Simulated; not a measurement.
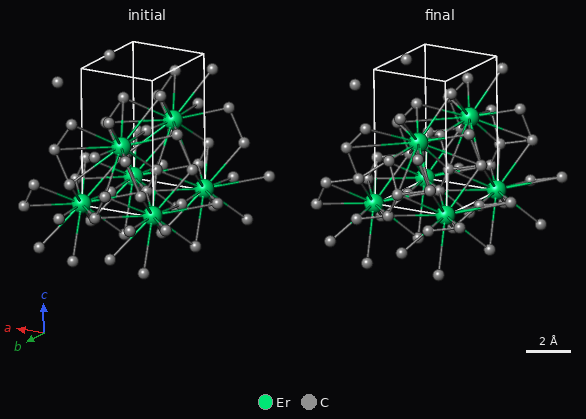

The structure of solid ErC$_{4}$ (a generated structure, set up in P1) (coarse preliminary run) before (left) and after (right) a relaxation, at one scale.

A ball-and-stick model of the cell of the calculation, repeated 1 × 2 × 1 with one cell outlined, seen from a free direction.

Computed with DFT PBE, scalar-relativistic, plane waves, PAW; 4f electrons in the core of a trivalent norm-conserving potential. Settings: plane-wave cutoff 770 eV; k-point mesh 6 × 6 × 4; occupations gaussian; smearing width 0.2 eV; no spin polarisation; cell and atoms relaxed; force threshold 0.025 eV/Å; at most 60 steps.

**What changed between the two?**

The run was cut off at its time limit before the relaxation converged, so the last structure is only a point on the way. After 2 geometry steps the energy has fallen by 723 meV per atom. The largest force component goes from 7.3 to 5.5 eV/Å. The pressure goes from 2.18 to −1.45 GPa. A C atom moves most relative to the cell: 0.32 Å roughly along [3 −1 1]. By element the largest moves are C 0.32 Å, Er 0.29 Å. The volume changes by −4.5 %, with a 3.820 → 3.825 Å (+0.1 %), b 4.569 → 4.427 Å (−3.1 %), c 6.620 → 6.519 Å (−1.5 %), α 89.1° → 88.3°, γ 90.6° → 89.2°. Among the contacts that change: C–Er 2.949 → 2.456 Å, C–Er 2.666 → 2.194 Å, C–Er 1.933 → 2.286 Å, C–Er 3.663 → 3.311 Å. Among the angles between lasting bonds that change: Er–C–C 125.2° → 142.8°, Er–C–Er 171.6° → 156.2°, Er–C–C 79.2° → 93.0°. The space group stays P1 (No. 1). Cost: 9 min on 1 thread of Intel(R) Xeon(R) Processor @ 2.50GHz (Skylake/Cascade Lake), on a shared host, peak memory 0.83 GiB.
